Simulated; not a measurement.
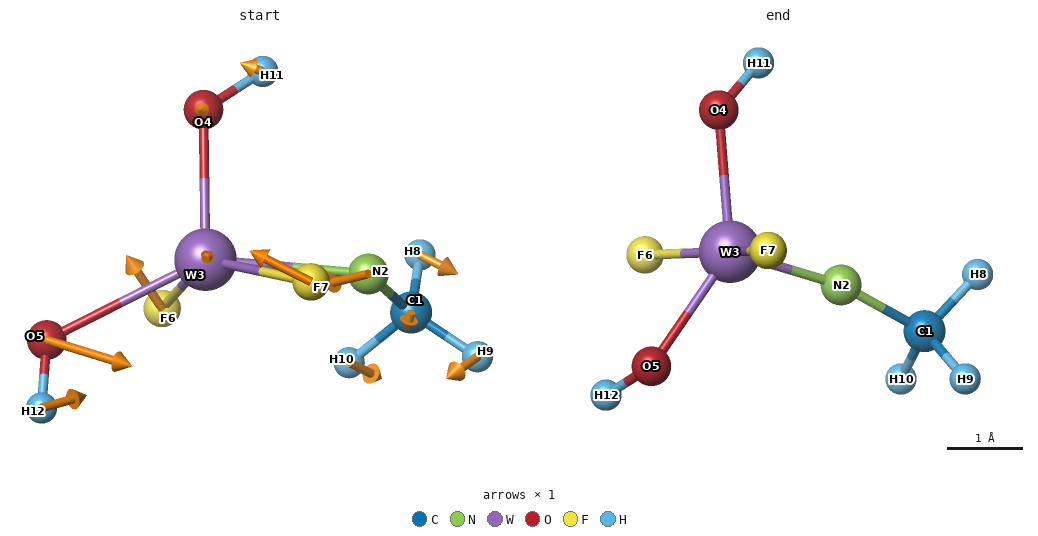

The structure of CH5F2NO2W (coarse preliminary run) before (left) and after (right) a relaxation, at one scale. The orange arrows give the displacements, at their true length.

Style: ball-and-stick. Shown at a tilt.

The start comes from a force field.

The calculation used an electronic-structure code, RKS PBE-D4/def2-SVP.

The input:
```yaml
crystal:
  periodic: [false, false, false]
  atoms:
    - {symbol: C, position_ang: [0.534400, -1.004600, 1.696000]}
    - {symbol: N, position_ang: [0.972200, -0.978700, 0.331900]}
    - {symbol: W, position_ang: [0.043900, 0.439200, -1.068200]}
    - {symbol: O, position_ang: [-1.169300, -0.947500, -1.949600]}
    - {symbol: O, position_ang: [-0.611900, 2.717900, -1.470100]}
    - {symbol: F, position_ang: [-1.594800, 1.350900, 0.365000]}
    - {symbol: F, position_ang: [2.113600, -0.389200, -1.215000]}
    - {symbol: H, position_ang: [-0.345000, -1.619700, 1.817100]}
    - {symbol: H, position_ang: [1.255300, -1.223400, 2.458000]}
    - {symbol: H, position_ang: [0.124000, 0.067700, 1.900300]}
    - {symbol: H, position_ang: [-1.374300, -1.867600, -1.528700]}
    - {symbol: H, position_ang: [0.128900, 3.399900, -1.302600]}
basis:
  gaussian: {orbitals: def2-SVP}
hamiltonian: {xc: pbe, dispersion: d4}
relax: {f_tol: 0.03, max_steps: 200}
```

Launched with:
```bash
dft run in.yaml --threads 4 --pin off --events-out ev --progress --plain --max-ram 11315MiB
```

Summarise the run.

Answer. The largest move after the best rigid fit is that of O5, 1.37 Å. By element the largest moves are O 1.37 Å, F 1.00 Å, N 0.99 Å, H 0.78 Å, C 0.31 Å, W 0.19 Å. Some distances before and after: W3–O5 2.405 → 1.930 Å, N2–W3 2.198 → 1.739 Å, W3–F6 2.360 → 1.922 Å, W3–F7 2.234 → 1.894 Å. Bond angles that change, for instance: C1–N2–W3 119.3° → 168.9°, N2–W3–F7 53.9° → 101.6°, O5–W3–F7 126.4° → 84.6°. The energy falls by 237.5 kcal/mol in 16 accepted moves (18 points after the start). Largest force component: 4.9 eV/Å at the start, 0.02 eV/Å at the end. The line search rejected the trial steps at points 7, 17 of the run, counted from 0. Cost: 49 s on 4 threads of Arm Neoverse V1, with other jobs on the host.
